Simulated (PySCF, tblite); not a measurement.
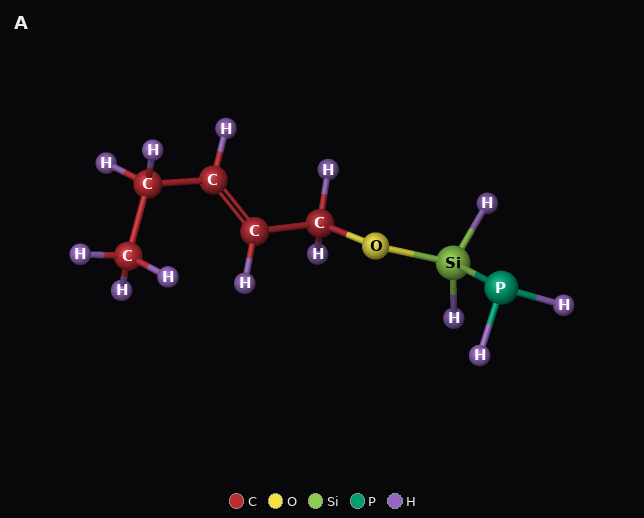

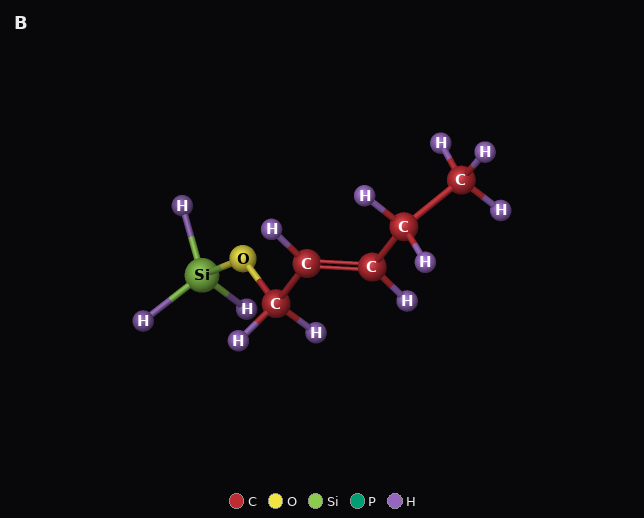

Two related species, optimised with GFN2-xTB; properties computed with PySCF 2.14.0. Both: charge 0, singlet.

Identify both.

Answer. A is C5H13OPSi (CC/C=C/CO[SiH2]P), B is C5H12OSi (CC/C=C/CO[SiH3]).

Compare them. With PBE0/pcSseg-1: dipole moment (D), HOMO–LUMO gap (eV), HOMO energy (Kohn–Sham orbital) (eV), shielding of Si (ppm), Hirshfeld charge of Si (e), IAO charge of Si (e). With GFN2-xTB: mean Si–H length (Å), mean Si–O length (Å).

```csv
quantity,A,B
dipole moment (D),1.83,1.14
HOMO–LUMO gap (eV),7.46,7.48
HOMO energy (Kohn–Sham orbital) (eV),−7.37,−7.30
shielding of Si (ppm),364.7,388.2
Hirshfeld charge of Si (e),0.34,0.38
IAO charge of Si (e),0.84,0.88
mean Si–H length (Å),1.470,1.462
mean Si–O length (Å),1.612,1.616
```

Each is one conformer, and GFN2-xTB frequency runs at these geometries show minima.

The geometry is semi-empirical. Around P, Si such bond lengths and angles can be off by a tenth of an ångström or more and by several degrees, and values that hang on the shape move with them.

Wall times with 19 to 21 atoms in the input: PBE0/pcSseg-1 NMR shielding in PySCF (2 runs), 83 s to 1.9 min each. They ran on one thread of Intel Xeon at 2.5 GHz. The times give a sense of scale. The hosts were shared with other jobs.
